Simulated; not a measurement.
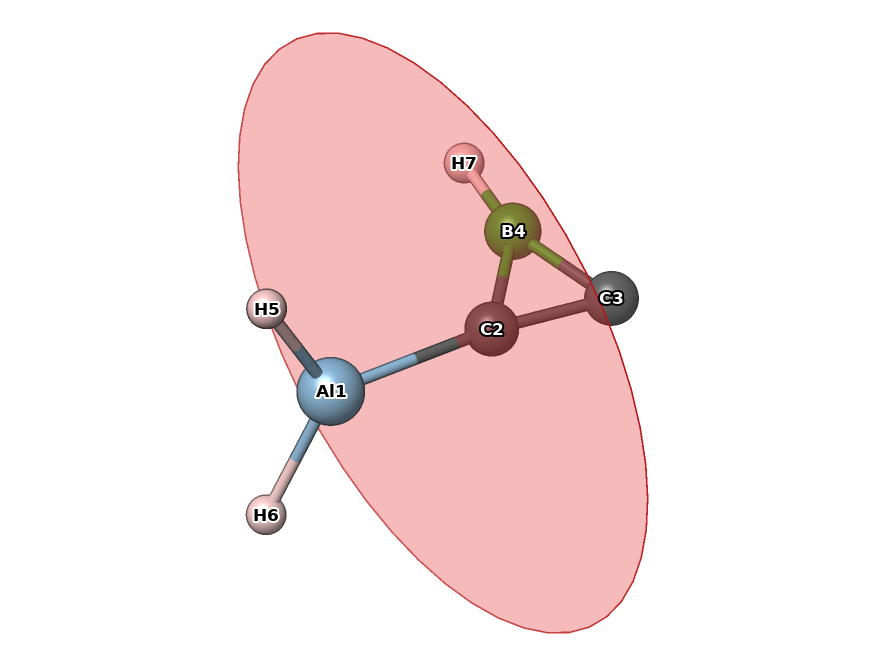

A disc through the centre of mass is drawn in. Depth is shown by fading: the farther an atom, the more it takes the colour of the background. Charge 0, doublet. Computed geometry: PBE0-D4/def2-TZVP optimisation. No frequency run is at hand to confirm it as a minimum.

> Is the plane of the disc a mirror plane of the structure?

No. The point group is Cs, with 1 mirror plane, and this plane isn't one of its mirror planes.

The PBE0-D4/def2-TZVP run behind this (7 atoms in its input) took 31 s of wall time on 2 threads of Arm Neoverse V1. The host was shared with other jobs. The program was a development build.
